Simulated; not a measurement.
# Effective band structure of EuMgAl4Si4 (Eu on 50 % of the Mg sites, one arrangement)

How much of the parent's band structure survives the second element in EuMgAl4Si4 (Eu on 50 % of the Mg sites, one arrangement)? Spin–orbit coupling is left out of the bands unless a step names it.

Method: DFT, PBEsol+U, plane-wave PAW, default files, scalar-relativistic.

The structure was built from a prototype and need not be the compound's stable phase.

### 1. Set-up

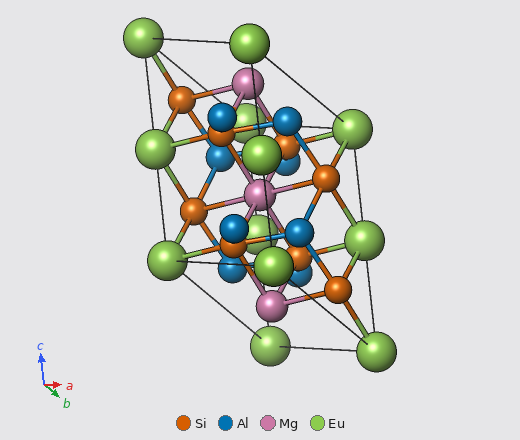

Start, viewed slightly off an axis; silicon orange, aluminium blue, magnesium pink, europium green. Bonds to atoms that aren't drawn are left out. Some periodic images of atoms are drawn too.

### 2. Relaxation

Atoms near a foreign or missing neighbour move off the ideal sites, so they are relaxed first.

Input file input.yaml:

```yaml
crystal:
  lattice:
    - [-4.1199853522, 0.0, 6.896789375]
    - [-4.1199853522, 0.0, -6.896789375]
    - [4.1199853522, -7.1360239565, 0.0]
  atoms:
    - { symbol: Si, position: [0.5448341667, 0.7884991667, 0.3333333334] }
    - { symbol: Si, position: [0.5448341667, 0.7884991667, 0.8333333334] }
    - { symbol: Si, position: [0.0448341667, 0.2884991667, 0.3333333334] }
    - { symbol: Si, position: [0.0448341667, 0.2884991667, 0.8333333334] }
    - { symbol: Si, position: [0.4551658334, 0.2115008334, 0.1666666667] }
    - { symbol: Si, position: [0.4551658334, 0.2115008334, 0.6666666666] }
    - { symbol: Si, position: [0.9551658334, 0.7115008334, 0.1666666667] }
    - { symbol: Si, position: [0.9551658334, 0.7115008334, 0.6666666666] }
    - { symbol: Al, position: [0.3493156666, 0.9840176667, 0.3333333334] }
    - { symbol: Al, position: [0.3493156666, 0.9840176667, 0.8333333334] }
    - { symbol: Al, position: [0.8493156667, 0.4840176666, 0.3333333334] }
    - { symbol: Al, position: [0.8493156667, 0.4840176666, 0.8333333334] }
    - { symbol: Al, position: [0.6506843334, 0.0159823334, 0.1666666667] }
    - { symbol: Al, position: [0.6506843334, 0.0159823334, 0.6666666666] }
    - { symbol: Al, position: [0.1506843334, 0.5159823334, 0.1666666667] }
    - { symbol: Al, position: [0.1506843334, 0.5159823334, 0.6666666666] }
    - { symbol: Mg, position: [0.5, 0.5, 0.5] }
    - { symbol: Mg, position: [0.5, 0.5, 0.0] }
    - { symbol: Eu, position: [0.0, 0.0, 0.5], spin: 7.0 }
    - { symbol: Eu, position: [0.0, 0.0, 0.0], spin: 7.0 }
magnetization:
  spin_polarized: true
kpoints:
  mp_grid: { grid: [6, 6, 4] }
scf:
  occupations: { method: fermi_dirac, width: 0.05 }
  n_extra_bands: 22
hamiltonian:
  xc: pbesol
  pseudopotentials: { kind: paw }
  hubbard: [{ species: Eu, l: f, u_eff: 6 }]
output:
  forces: true
relax:
  f_tol: 0.04
  max_steps: 40
```

Command:

```bash
dft run input.yaml --threads 4 --pin off --max-ram 12288MiB --backend cpu --events-out ev --progress --plain --runs-dir out
```

Numbers of over 12 decimals in the logs are rounded to 6 here.

The program printed:

```text
Warning: the band count 77 (scf.n_extra_bands) hosts the net moment |M| = 14.0000 μB (N_el = 110) but caps the reachable moment at 2·n_bands − N_el = 44.0000 μB, below the 82 bands that the automatic rule leaves for it — a moment growing past the seed, or the majority channel's smearing tail, pins there with fewer empty majority states than that count leaves; raise or omit scf.n_extra_bands unless the cap is intended
Si: projections on atomic orbitals take those of the free atom [Ne] 3s2 3p2, of charge +0.00 (hamiltonian.pseudopotentials.projection_atoms); the dataset's partial waves leave at most 6.1e-8 of an orbital's norm unspanned inside its sphere
Al: projections on atomic orbitals take those of the free atom [Ne] 3s2 3p1, of charge +0.00 (hamiltonian.pseudopotentials.projection_atoms); the dataset's partial waves leave at most 3.3e-8 of an orbital's norm unspanned inside its sphere
Mg: projections on atomic orbitals take those of the free atom [He] 2s2 2p6 3s2, of charge +0.00 (hamiltonian.pseudopotentials.projection_atoms); the dataset's partial waves leave at most 2.0e-8 of an orbital's norm unspanned inside its sphere
Eu: projections on atomic orbitals take those of the free atom [Kr 4d10] 4f7 5s2 5p6 5d0 6s2, of charge +0.00 (hamiltonian.pseudopotentials.projection_atoms); the dataset's partial waves leave at most 1.0e-3 of an orbital's norm unspanned inside its sphere
scf.n_extra_bands = 22 over 55 filled bands (N_el = 110.0): the run solves 77 bands
Engine: dft, x86_64-unknown-linux-gnu
Pseudopotentials: kind: paw
Pseudopotential: Si, paw, valence charge 4, recommended cutoff 420 eV (normal), Si.paw
Pseudopotential: Al, paw, valence charge 3, recommended cutoff 420 eV (normal), Al.paw
Pseudopotential: Mg, paw, valence charge 10, recommended cutoff 420 eV (normal), Mg.paw
Pseudopotential: Eu, paw, valence charge 17, recommended cutoff 420 eV (normal), Eu.paw
Functional definition: PBEsol
  exchange = pbesol_x
  correlation = pbesol_c
Crystal: 20 atoms, lattice volume = 405.536 Å³
Basis set: ecut = 420 eV, 7941 PW (Γ), exchange–correlation on 108×108×120 points (8 copies of the dense FFT grid, shifted against one another)
Bands: 77, of which v1, the nominal top of the filled ones, is band 55 counted from 1 (54 counted from 0)
Symmetry: 4 space group operations
Space group: C2/m (ITA 12), of the structure as read, at distance tolerance 7.4e-5 Å
Magnetic group: BNS 12.58 (UNI 65), of the structure as read, at distance tolerance 7.4e-5 Å
k-points: 76 of 144
Non-local potential: Si, projectors of the file, l = 0: 2, l = 1: 2, l = 2: 2
Non-local potential: Al, projectors of the file, l = 0: 2, l = 1: 2, l = 2: 1
Non-local potential: Mg, projectors of the file, l = 0: 3, l = 1: 2, l = 2: 1
Non-local potential: Eu, projectors of the file, l = 0: 3, l = 1: 2, l = 2: 2, l = 3: 3
PAW form: soft (Blöchl's): semilocal exchange-correlation on the pseudo side does not see the compensation charge
PAW frozen core: Si, regenerated for the run's functional, and the local potential with it (the file was generated under x = pbe(κ = 0.804, μ = 0.219515), c = pbe(β = 0.066725))
PAW frozen core: Al, regenerated for the run's functional, and the local potential with it (the file was generated under x = pbe(κ = 0.804, μ = 0.219515), c = pbe(β = 0.066725))
PAW frozen core: Mg, regenerated for the run's functional, and the local potential with it (the file was generated under x = pbe(κ = 0.804, μ = 0.219515), c = pbe(β = 0.066725))
PAW frozen core: Eu, regenerated for the run's functional, and the local potential with it (the file was generated under x = pbe(κ = 0.804, μ = 0.219515), c = pbe(β = 0.066725))
PAW one-centre angular grid: Si, 110 points (default); XC on 64 Gauss nodes
PAW one-centre angular grid: Al, 110 points (default); XC on 64 Gauss nodes
PAW one-centre angular grid: Mg, 110 points (default); XC on 64 Gauss nodes
PAW one-centre angular grid: Eu, 590 points (default); XC on 64 Gauss nodes
Initial density: superposition of atomic densities (chi_scale 0.1, normalization cell, long waves kept (reshape's long-wave potential 0.05 eV rms))
Starting moments: Σ|m| = 14 μB on 2 of 20 sites
Initial wavefunctions: pseudopotential atomic-orbital guess
Functional: x = pbesol(κ = 0.804, μ = 0.123457), c = pbesol(β = 0.046)
SCF iter   1: F=—  HF=-30321.894010 eV  |F-HF|=—  |Δ(HF+E_count)|=         —  Δρ=1.38e-1 (↑1.38e-1 ↓1.11e-1)  dr2=1.31e1  dr2_m=5.66e1  M=14.218 μB ∫|m|=15.267 μB  β_m=1.00  ethr=3.10e-3  ⟨swp⟩=10.1  Hψ=61585  notcnv=0  defer=17
preconditioner: auto → Kerker (q_TF=auto, 2.195 Å⁻¹)  [metal: Δε(μ)=0.013 eV  Ē_g=6.902 eV  σ=0.050 eV  W_gap=0.06  n_scr=70 (ndim 8)  ℏωp=16.3 eV  f_vac=0.000  D(μ)=2.40/eV (n_scr^D=12)]
spin=Collinear: Kerker preconditioning applied to the charge; magnetization (m = ρ↑ − ρ↓) channel mixes plain (no charge-response kernel on spin).
SCF iter   2: F=—  HF=-30307.778850 eV  |F-HF|=—  |Δ(HF+E_count)|=    1.41e1  Δρ=2.28e-2 (↑2.28e-2 ↓1.61e-2)  dr2=6.01e0  dr2_m=7.55e-1  M=14.035 μB ∫|m|=14.847 μB  β_m=1.00  ethr=3.10e-3  ⟨swp⟩=3.4  Hψ=27845  notcnv=0  defer=1231
SCF iter   3: F=—  HF=-30311.851536 eV  |F-HF|=—  |Δ(HF+E_count)|=    4.07e0  Δρ=6.48e-3 (↑6.48e-3 ↓5.62e-3)  dr2=1.09e0  dr2_m=1.23e-2  M=13.999 μB ∫|m|=14.628 μB  β_m=0.30  ethr=3.10e-3  ⟨swp⟩=4.1  Hψ=21992  notcnv=0  defer=1280
SCF iter   4: F=—  HF=-30317.325839 eV  |F-HF|=—  |Δ(HF+E_count)|=    5.47e0  Δρ=3.27e-3 (↑2.16e-3 ↓3.27e-3)  dr2=1.15e-1  dr2_m=1.36e-2  M=13.997 μB ∫|m|=14.580 μB  β_m=0.30  ethr=9.91e-4  ⟨swp⟩=3.4  Hψ=21200  notcnv=0  defer=1281
SCF iter   5: F=—  HF=-30320.952505 eV  |F-HF|=—  |Δ(HF+E_count)|=    3.63e0  Δρ=3.62e-3 (↑2.51e-3 ↓3.62e-3)  dr2=5.28e-2  dr2_m=2.85e-2  M=13.987 μB ∫|m|=14.539 μB  β_m=0.30  ethr=1.04e-4  ⟨swp⟩=2.7  Hψ=22600  notcnv=0  defer=1243
SCF iter   6: F=—  HF=-30322.338149 eV  |F-HF|=—  |Δ(HF+E_count)|=    1.39e0  Δρ=4.87e-3 (↑4.87e-3 ↓2.51e-3)  dr2=2.83e-2  dr2_m=4.92e-2  M=13.963 μB ∫|m|=14.491 μB  β_m=0.30  ethr=4.80e-5  ⟨swp⟩=3.2  Hψ=21545  notcnv=0  defer=1249
SCF iter   7: F=—  HF=-30322.972753 eV  |F-HF|=—  |Δ(HF+E_count)|=   6.35e-1  Δρ=2.44e-3 (↑1.70e-3 ↓2.44e-3)  dr2=5.32e-3  dr2_m=1.51e-2  M=13.983 μB ∫|m|=14.509 μB  β_m=1.00  ethr=2.58e-5  ⟨swp⟩=2.0  Hψ=21190  notcnv=0  defer=1250
SCF iter   8: F=—  HF=-30323.313703 eV  |F-HF|=—  |Δ(HF+E_count)|=   3.41e-1  Δρ=5.80e-4 (↑5.80e-4 ↓5.53e-4)  dr2=3.37e-4  dr2_m=1.14e-3  M=13.984 μB ∫|m|=14.495 μB  β_m=0.30  ethr=4.84e-6  ⟨swp⟩=2.0  Hψ=20126  notcnv=0  defer=1250
[...]
SCF iter   7: F=—  HF=-30323.366081 eV  |F-HF|=—  |Δ(HF+E_count)|=   6.45e-1  Δρ=2.47e-3 (↑1.70e-3 ↓2.47e-3)  dr2=5.12e-3  dr2_m=1.53e-2  M=14.000 μB ∫|m|=14.504 μB  β_m=1.00  ethr=1.90e-5  ⟨swp⟩=2.1  Hψ=20796  notcnv=0  defer=1277
SCF iter   8: F=—  HF=-30323.709125 eV  |F-HF|=—  |Δ(HF+E_count)|=   3.43e-1  Δρ=5.58e-4 (↑5.58e-4 ↓5.46e-4)  dr2=2.30e-4  dr2_m=1.09e-3  M=14.002 μB ∫|m|=14.493 μB  β_m=0.30  ethr=4.65e-6  ⟨swp⟩=2.0  Hψ=19426  notcnv=0  defer=1277
SCF iter   9: F=—  HF=-30323.830363 eV  |F-HF|=—  |Δ(HF+E_count)|=   1.21e-1  Δρ=5.87e-4 (↑3.62e-4 ↓5.87e-4)  dr2=5.29e-4  dr2_m=7.55e-4  M=14.004 μB ∫|m|=14.494 μB  β_m=1.00  ethr=2.09e-7  ⟨swp⟩=3.0  Hψ=18712  notcnv=0  defer=1277
SCF iter  10: F=—  HF=-30323.892926 eV  |F-HF|=—  |Δ(HF+E_count)|=   6.26e-2  Δρ=4.71e-4 (↑4.71e-4 ↓1.41e-4)  dr2=3.55e-4  dr2_m=3.43e-4  M=14.003 μB ∫|m|=14.491 μB  β_m=0.30  ethr=2.09e-7  ⟨swp⟩=2.5  Hψ=18161  notcnv=0  defer=1277
Mixer restart at iter 10: flushing history
spin-set hold released at iteration 10 (settled: charge residual and site-moment steps within their bounds): the magnetisation degrees of freedom join the quasi-Newton model from the next iteration; the mixer history was flushed
SCF iter  11: F=—  HF=-30323.920330 eV  |F-HF|=—  |Δ(HF+E_count)|=   2.74e-2  Δρ=1.98e-4 (↑1.37e-4 ↓1.98e-4)  dr2=4.12e-5  dr2_m=1.02e-4  M=14.005 μB ∫|m|=14.493 μB  β_m=0.65  ethr=2.09e-7  ⟨swp⟩=2.0  Hψ=17552  notcnv=0  defer=1277
SCF iter  12: F=—  HF=-30323.950345 eV  |F-HF|=—  |Δ(HF+E_count)|=   3.00e-2  Δρ=1.21e-3 (↑1.21e-3 ↓7.95e-5)  dr2=4.62e-3  dr2_m=1.52e-3  M=13.999 μB ∫|m|=14.481 μB  β_m=0.48  ethr=3.75e-8  ⟨swp⟩=3.5  Hψ=28280  notcnv=0  defer=1277
SCF iter  13: F=—  HF=-30323.948506 eV  |F-HF|=—  |Δ(HF+E_count)|=   1.84e-3  Δρ=1.54e-4 (↑1.54e-4 ↓1.04e-4)  dr2=7.52e-6  dr2_m=6.16e-5  M=14.005 μB ∫|m|=14.489 μB  β_m=0.74  ethr=3.75e-8  ⟨swp⟩=3.6  Hψ=25432  notcnv=0  defer=1275
SCF iter  14: F=—  HF=-30323.948538 eV  |F-HF|=—  |Δ(HF+E_count)|=   3.25e-5  Δρ=6.42e-5 (↑6.42e-5 ↓2.54e-5)  dr2=5.51e-6  dr2_m=7.35e-6  M=14.005 μB ∫|m|=14.489 μB  β_m=0.87  ethr=6.84e-9  ⟨swp⟩=2.1  Hψ=17366  notcnv=0  defer=1275
SCF iter  15: F=-30323.948539 eV  HF=-30323.948539 eV  |F-HF|=9.38e-9  |Δ(HF+E_count)|=   5.48e-7  Δρ=1.47e-6 (↑1.36e-6 ↓1.47e-6)  dr2=4.46e-8  dr2_m=3.66e-9  M=14.005 μB ∫|m|=14.490 μB  ethr=9.09e-11  ⟨swp⟩=2.7  Hψ=35079  notcnv=0
SCF 1 converged in 15 iterations: F = -30323.948539 eV  dr2 = 4.46e-8
WARN: a single-point calculation of the run's input, under the relaxation's own `scf.mixing.negative_modes` where the relaxation goes by `scf.lower_state_search: light` itself or types `scf.max_iter`, was made at the relaxed geometry, from the atoms, in 15 SCF iterations in all. It converged -0.0 meV from the relaxation's final energy, with moments (-0.01, -0.01, -0.02, -0.02, -0.01, -0.01, -0.02, -0.02, 0.00, 0.00,  [...]
SCF converged after 6 iterations
Magnetization: 14.0055 μB (62.0027 up, 47.9973 down)
Absolute magnetization: 14.4918 μB (∫|ρ↑−ρ↓|, with the PAW one-centre terms)
Spin contamination: 0.1374 ħ² per cell (⟨S²⟩ above its minimum at these occupations)
Per-site moments (μB) at R_I (Å): [(-0.00797222, 1.019173), (-0.00797222, 1.019173), (-0.016301, 1.023933), (-0.016301, 1.023933), (-0.00797222, 1.019173), (-0.00797222, 1.019173), (-0.016301, 1.023933), (-0.016301, 1.023933), (-0.00146664, 1.039295), (-0.00146664, 1.039295), (-0.00483551, 1.019173), (-0.00483551, 1.019173), (-0.00146664, 1.039295), (-0.00146664, 1.039295), (-0.00483551, 1.019173), (-0.00483551, 1.019173), (-0.00370618, 1.196634), (-0.00370618, 1.196634), (6.829680, 1.227824), (6.829680, 1.227824)]
Free energy (F): -30323.948539 eV
Harris-Foulkes:  -30323.948539 eV  (|F-HF|=4.18e-8)
Internal energy: -30323.918780 eV  (E = F + TS)
E sigma→0 (E₀):  -30323.933659 eV
Entropy (-TS):   -0.029759 eV (-1.488 meV/atom)
Fermi energy:    7.392275 eV
--- Per-component energies (eV) ---
  E_band       = -678.819657
  E_kinetic    = 1361.689763
  E_local      = -9183.743258  (includes V_loc(G=0)·N_el)
  E_nonlocal   = 1441.033903
  E_hartree    = 3692.984355
  E_xc         = -1161.639593
  E_vxc        = -1086.810460  (∫ρ·V_xc dr)
  E_hubbard    = 0.471353  (on-site DFT+U / exact-exchange correction)
  E_vhub       = -40.754262  (the Hubbard potential's part of the band-sum identity)
  E_paw        = -20770.225419  (= ΣΔE_a)
  E_vpaw       = -556.190951  (= ΣTr[D̂ρ^β])
  E_aug_tail   = 0.000033  (compensation charges beyond the density's cutoff)
  E_ewald      = -5706.186902
  E_core_change = 1.696984  (= ΣΔE_core)
  E_smearing   = -0.029759  (= −TS)
  E_closure    = -0.000000  (closes the sum)
  Σ components = -30323.948539   (vs F -30323.948539, Δ=0.00e0)
--- Forces (eV/Å), atoms counted from 1 ---
  atom   1  Si    -0.00317907    -0.00190712    -0.01414560
  atom   2  Si    -0.00317907    -0.00190712    -0.01414560
  atom   3  Si    -0.01126333    -0.00655696     0.00129988
  atom   4  Si    -0.01126333    -0.00655696     0.00129988
  atom   5  Si     0.00317907     0.00190712     0.01414560
  atom   6  Si     0.00317907     0.00190712     0.01414560
  atom   7  Si     0.01126333     0.00655696    -0.00129988
  atom   8  Si     0.01126333     0.00655696    -0.00129988
  atom   9  Al    -0.00458730    -0.00259440    -0.00559662
  atom  10  Al    -0.00458730    -0.00259440    -0.00559662
  atom  11  Al     0.00078969     0.00057621    -0.00859570
  atom  12  Al     0.00078969     0.00057621    -0.00859570
  atom  13  Al     0.00458730     0.00259440     0.00559662
  atom  14  Al     0.00458730     0.00259440     0.00559662
  atom  15  Al    -0.00078969    -0.00057621     0.00859570
  atom  16  Al    -0.00078969    -0.00057621     0.00859570
  atom  17  Mg     0.00000000    -0.00000000     0.00000000
  atom  18  Mg     0.00000000     0.00000000     0.00000000
  atom  19  Eu     0.00000000     0.00000000     0.00000000
  atom  20  Eu     0.00000000     0.00000000     0.00000000
  max |Σ_I F_I| component: 5.42e-19 eV/Å
--- Band table (eV; the first three rows and the last of 152) ---
  k-point 0 ↑: bands = [... 51 lower, 5.7443, 6.0724, 6.0947, 6.3410, 6.3993, 6.4257, 6.4785, 6.6203, ... 18 higher]
  k-point 1 ↑: bands = [... 51 lower, 5.7488, 5.8509, 5.8581, 5.9095, 5.9670, 6.4138, 6.4364, 6.5435, ... 18 higher]
  k-point 2 ↑: bands = [... 51 lower, 5.6470, 5.7870, 5.7870, 5.8189, 5.8189, 6.2317, 6.2317, 6.9015, ... 18 higher]
  k-point 75 ↓: bands = [... 51 lower, 8.3575, 9.3614, 9.3614, 9.8630, 9.8630, 10.2850, 10.2850, 10.3291, ... 18 higher]
--- Relaxed structure (4 steps of the walk, 4 accepted, 0 SCFs on fresh bases) ---
  F+E_penalty+E_count = -30323.94853874 eV   max|allowed force component| = 1.415e-2 eV/Å
  atoms:
    - { symbol: Si, position: [0.529662, 0.787889, 0.329461] }
    - { symbol: Si, position: [0.529662, 0.787889, 0.829461] }
    - { symbol: Si, position: [0.048799, 0.302057, 0.337765] }
    - { symbol: Si, position: [0.048799, 0.302057, 0.837765] }
    - { symbol: Si, position: [0.470338, 0.212111, 0.170539] }
    - { symbol: Si, position: [0.470338, 0.212111, 0.670539] }
    - { symbol: Si, position: [0.951201, 0.697943, 0.162235] }
    - { symbol: Si, position: [0.951201, 0.697943, 0.662235] }
    - { symbol: Al, position: [0.347209, 0.983498, 0.332603] }
    - { symbol: Al, position: [0.347209, 0.983498, 0.832603] }
    - { symbol: Al, position: [0.855783, 0.482341, 0.334465] }
    - { symbol: Al, position: [0.855783, 0.482341, 0.834465] }
    - { symbol: Al, position: [0.652791, 0.016502, 0.167397] }
    - { symbol: Al, position: [0.652791, 0.016502, 0.667397] }
    - { symbol: Al, position: [0.144217, 0.517659, 0.165535] }
    - { symbol: Al, position: [0.144217, 0.517659, 0.665535] }
    - { symbol: Mg, position: [0.5, 0.5, 0.500000] }
    - { symbol: Mg, position: [0.5, 0.5, -8.311656467240345e-19] }
    - { symbol: Eu, position: [5.375387115027741e-17, 5.726843131223824e-17, 0.500000] }
    - { symbol: Eu, position: [-4.5567391165115594e-18, -1.0421789545507272e-18, -8.311656467240345e-19] }
```

It took 12 min on 4 threads of Intel Xeon Platinum 8259CL at 2.50GHz (Skylake/Cascade Lake), shared host; peak memory 4.9 GiB.

Relaxation path:

```csv
step,energy less that of the first step (eV),largest force component (eV/Å)
1,0.0000,0.7610
2,-0.3395,0.4085
3,-0.3951,0.0592
4,-0.3971,0.0141
4,-0.3971,0.0141
```

The run keeps the 4 symmetry operations that it works with, so distortions that break them were not tested.

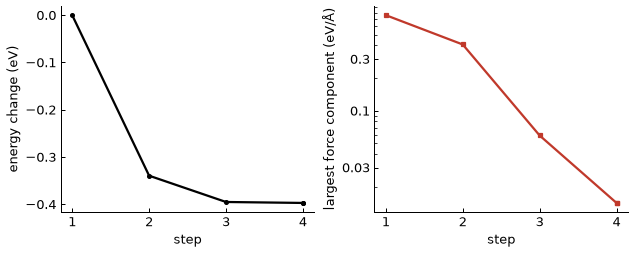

Energy and largest force along the relaxation.

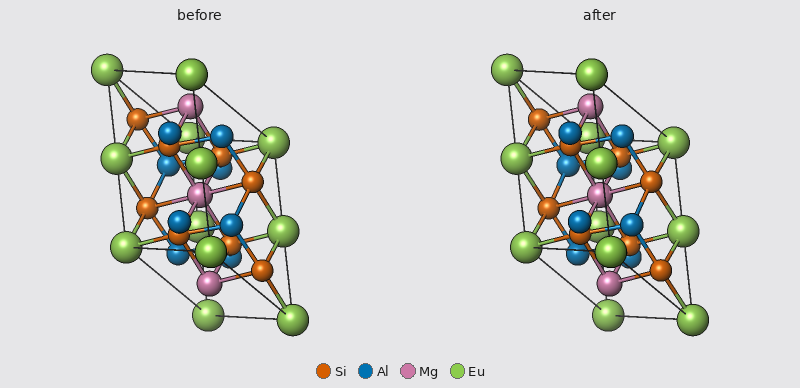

Before and after, at one scale. Bonds to atoms that aren't drawn are left out.

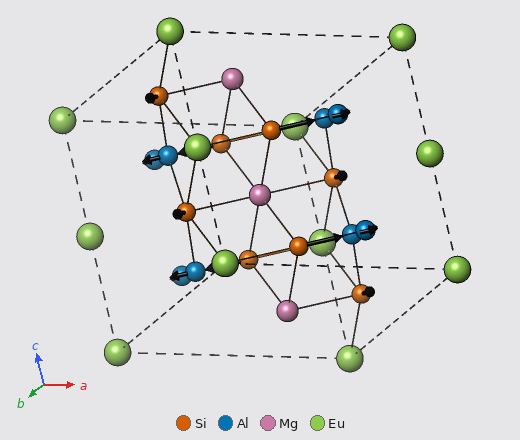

Displacements in the relaxation, exaggerated; the longest in the cell stands for 0.12 Å. Bonds to atoms that aren't drawn are left out. Some periodic images of atoms are drawn too.

The atoms that moved most (Å):

```csv
atom,dx,dy,dz,length
Si1,0.049,0.028,-0.100,0.115
Si2,0.049,0.028,-0.100,0.115
Si5,-0.049,-0.028,0.100,0.115
Si6,-0.049,-0.028,0.100,0.115
Si7,0.054,0.032,0.066,0.091
Si8,0.054,0.032,0.066,0.091
Si3,-0.054,-0.032,-0.066,0.091
Si4,-0.054,-0.032,-0.066,0.091
```

Numbers from this step:

```yaml
free_energy: -30323.9485 eV
energy_at_zero_smearing: -30323.9337 eV
smearing_term_ts: 0.02976 eV
fermi_energy: 7.392 eV
magnetization: 14.01 μB
absolute_magnetization: 14.49 μB
symmetry_operations: 4
```

The relaxation ends 20 meV an atom lower, with a largest force component of 0.014 eV/Å.

[end of part 1 of 4]

[Logs are printed without paths, hosts, clocks, repeated set-up lines and the standing remarks that a program may print on its own settings, such as how far it seeks lower states.]

[Hosts, paths, dates, database ids (printed as entryN), source tags and the programs' standing remarks are cut or masked in the printed files.]

[Maps of the electrostatic potential energy from the program leave out the sawtooth potential of an applied field or a dipole correction, so their vacuum need not be flat; work functions include it.]
